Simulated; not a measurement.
## SnPt (model cell, started as CsCl type), mode at q = (0, -0.5, -0.5) of 45.0i cm⁻¹, pattern of space group no. 65: energy from the parent against largest atomic shift, fitted and tested on a withheld row

System: SnPt (model cell, started as CsCl type), mode at q = (0, -0.5, -0.5) of 45.0i cm⁻¹, pattern of space group no. 65, 2 Pt and 2 Sn in the cell. Cell as run: a = 3.381, b = 4.781, c = 4.781 Å, angles 90.0, 90.0, 90.0°, 4 atoms. From the study “SnPt (model cell, started as CsCl type): a soft mode frozen in”.

Method: DFT PBE, scalar-relativistic, plane waves, PAW. Settings shared by all rows: cutoff 420 eV, Methfessel-Paxton occupations, smearing width 0.15 eV. Each path keeps the symmetry of its pattern, so a lower phase may lie along a pattern not tried. Spin-orbit coupling is left out, which can matter for the heavy elements here. The starting cell was built on a prototype and not taken from a measurement, so the phase need not exist.

Results; the value marked ? is withheld:

```
largest atomic shift (Å)  energy from the parent (meV/atom)
                       0                               0.00
                    0.04                              -0.71
                    0.08                              -2.29
                    0.14                                  ?
                    0.22                              -2.47
                    0.32                              22.53
```

Fit the rows given and predict the energy from the parent at largest atomic shift = 0.14 Å.

**Law.** Measured from the parent, where it is zero, the energy is expanded in even powers of the amplitude, as for a mode whose two signs are alike. In symbols, E = c2 u² + c4 u⁴ + c6 u⁶, with energy from the parent in meV/atom.

**Fit.** Least squares on 4 rows gives c2 = -415.705, c4 = 8723.68 and c6 = -24564.8.

```
largest atomic shift (Å)  computed     fit  computed − fit
                    0.04     -0.71  -0.643          -0.067
                    0.08     -2.29  -2.310           0.020
                    0.22     -2.47  -2.470           0.000
                    0.32     22.53  22.530           0.000
```

The quadratic term is negative, so the parent is unstable along this mode; the fit's minimum lies at u = 0.164 Å, 5.35 meV/atom down.

**Prediction.** At largest atomic shift = 0.14 Å the law predicts -4.981 meV/atom. The computed value is -4.55 meV/atom, 0.431 above the prediction (8.7 % of it). The row lies between fitted rows, so this is an interpolation.

So the prediction fails: the law follows the fitted rows but not this one.

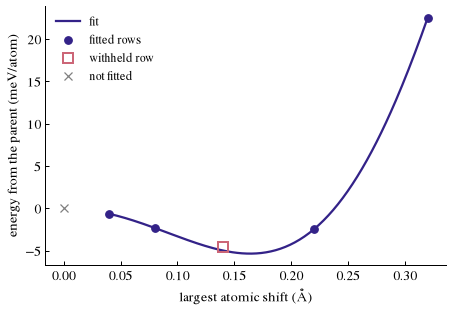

The rows, the fitted law and the withheld row.

Measured cost of this study's runs, whether or not they are used above (PBE, SnPt, cutoff 420 eV), all on 4 threads of Intel Xeon Platinum 8259CL at 2.50GHz (Skylake/Cascade Lake), shared host:

| run | atoms | k-mesh | q-mesh | runs | wall time |
| --- | --- | --- | --- | --- | --- |
| SCF | 2 | 6×6×6 | – | 1 | 0.81 s |
| cell relaxation | 2 | 12×12×12 | – | 2 | 7.2 to 7.7 s each |
| SCF | 2 | 12×12×12 | – | 1 | 1.8 s |
| DFPT phonons | 2 | 12×12×12 | 4×4×4 | 1 | 7.3 min |
| SCF | 4 | 12×8×8 | – | 14 | 4 to 14 s each |
| cell relaxation | 4 | 12×8×8 | – | 1 | 94 s |
| DFPT phonons | 4 | 12×8×8 | – | 1 | 86 s |

[Logs are printed without paths, hosts, clocks, repeated set-up lines and the standing remarks that a program may print on its own settings, such as how far it seeks lower states.]

[Hosts, paths, dates, database ids (printed as entryN), source tags and the programs' standing remarks are cut or masked in the printed files.]
